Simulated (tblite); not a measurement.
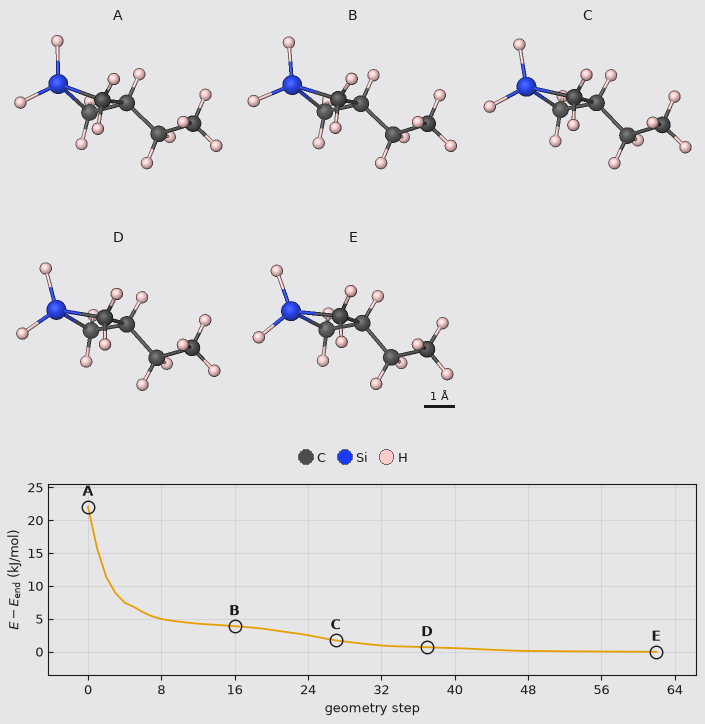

Frames of a relaxation of C$_{5}$H$_{12}$Si, marked on the history of the run. A ball-and-stick model, seen from a free direction.

Method: GFN2-xTB geometry optimisation, gas phase in tblite. 

**Describe the path.**

The largest move after the best rigid fit is that of an H atom, 0.60 Å. Largest moves by element: H 0.60 Å, C 0.23 Å, Si 0.19 Å. Some distances before and after: C–C 1.582 → 1.546 Å, C–Si 1.886 → 1.909 Å, H–Si 1.482 → 1.463 Å, C–C 1.510 → 1.523 Å. Bond angles that change, for instance: H–Si–H 116.5° → 110.7°, C–C–C 94.1° → 99.4°, C–C–H 114.5° → 111.4°. After 62 geometry steps the energy has fallen by 22.1 kJ/mol. From step 0 to 16: an H atom moves most (0.13 Å), energy −18.2 kJ/mol. From step 16 to 27: an H atom moves most (0.19 Å), energy −2.15 kJ/mol. From step 27 to 37: an H atom moves most (0.19 Å), energy −1.05 kJ/mol. From step 37 to 62: an H atom moves most (0.15 Å), energy −0.69 kJ/mol.

```tsv
step	E − E(0), kJ/mol
0	0.00
1	-6.35
2	-10.72
3	-13.12
4	-14.58
5	-15.23
6	-16.03
7	-16.66
8	-17.07
9	-17.30
10	-17.48
13	-17.87
15	-18.06
18	-18.38
21	-18.93
24	-19.53
26	-20.08
29	-20.66
32	-21.10
35	-21.27
37	-21.36
40	-21.50
43	-21.69
46	-21.86
48	-21.93
51	-21.96
54	-22.00
57	-22.03
59	-22.04
62	-22.05
```

Time and hardware: the GFN2-xTB geometry optimisation behind this (18 atoms in its input) took 0.4 s of wall time on one thread of Arm Neoverse V1, with a peak memory of 0.18 GiB. The host was shared with other jobs, which can slow a run.
